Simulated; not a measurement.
Single-point calculation of NH3S

The run: single-point calculation of NH3S. Method and program: B3LYP/6-31G*, RKS, dispersion D3(BJ).

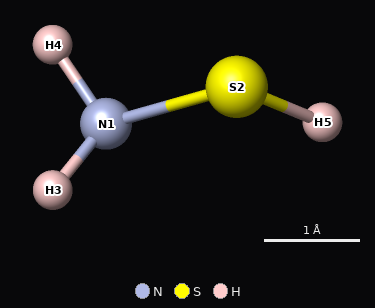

The structure (ball-and-stick view, seen at a tilt; atoms are numbered from 1 in the order of the input).

The input
```yaml
crystal:
  periodic: [false, false, false]
  atoms:
    - symbol: N
      position_ang: [-0.162760, -0.507400, -0.231700]
    - symbol: S
      position_ang: [0.168270, 0.954370, 0.610330]
    - symbol: H
      position_ang: [0.015040, -1.300690, 0.375430]
    - symbol: H
      position_ang: [-1.135990, -0.524720, -0.519210]
    - symbol: H
      position_ang: [1.115440, 1.378440, -0.234860]
basis:
  gaussian:
    orbitals: "6-31G*"
hamiltonian:
  xc: {name: B3LYP}
  dispersion: d3bj
```

Machine: 1 thread of Intel Xeon @ 2.70GHz, 189 GiB of memory available, shared host.

Launch command:
```bash
dft run in.yaml --threads 1 --pin off --max-ram 2610MiB --events-out events.jsonl --progress --plain --runs-dir runs
```

The program's output
```
Functional definition: B3LYP
  name "B3LYP"
  parameter a0 = 0.2
  parameter ax = 0.72
  parameter ac = 0.81
  exchange = (1 - a0 - ax)*slater_x + ax*b88_x + a0*exact_x
  correlation = (1 - ac)*vwn_rpa_c + ac*lyp_c
402 factors; integrals over basis functions are off by at most 6.1e-4 eV
mean field evaluation 1: about -12369.7216 eV, gradient 4.4e1 eV
mean field evaluation 2: about -12363.9919 eV, gradient 6.5e1 eV
mean field evaluation 4: about -12373.4389 eV, gradient 1.6e0 eV
mean field evaluation 8: about -12373.4420 eV, gradient 5.4e-2 eV
mean field -12373.44199279 eV, -454.7156062147 hartree, gradient 5.4e-6 eV, S^2 0.000000; 0 other end points of the search recorded, 0 dependent functions left out
reference -12373.44216426 eV, -454.7156125161 hartree; 13, 13 occupied and 27, 27 virtual orbitals, 402 factors
Total energy: -12373.55287923 eV, -454.7196812165 hartree
```

Key numbers

| quantity | value |
| --- | --- |
| outcome | converged |
| total energy | −454.719681 hartree |
| SCF energy | −454.715613 hartree |
| dispersion energy | −0.004069 hartree |
| basis functions | 40 |
| SCF solution under orbital rotations | stable |
| wall time | 0.74 s |
| peak memory | 0.09 GiB |
